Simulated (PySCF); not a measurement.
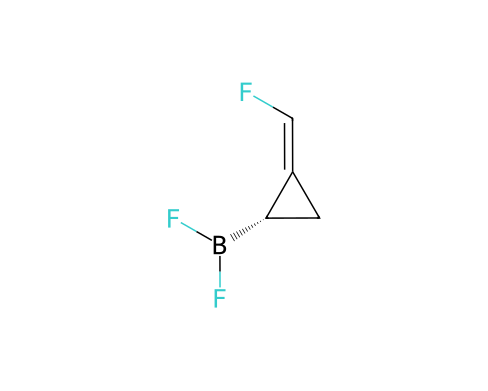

The geometry was computed by an optimisation with GFN2-xTB. No frequency run is at hand to confirm it as a minimum. Method: PBE0/pcSseg-1, gas phase (PySCF 2.14.0).

What does the calculation give?

The species is C4H4BF3 (`F/C=C1/C[C@@H]1B(F)F`).
- dipole moment: 2.83 D
- HOMO energy (Kohn–Sham orbital): −7.65 eV
- LUMO energy (Kohn–Sham orbital): −0.18 eV
- HOMO–LUMO gap: 7.47 eV

The geometry is semi-empirical. Around B such bond lengths and angles can be off by a tenth of an ångström or more and by several degrees, and values that hang on the shape move with them.

Timing: the PBE0/pcSseg-1 NMR shielding run behind this (12 atoms in its input) took 15 s of wall time on one thread (processor not recorded).
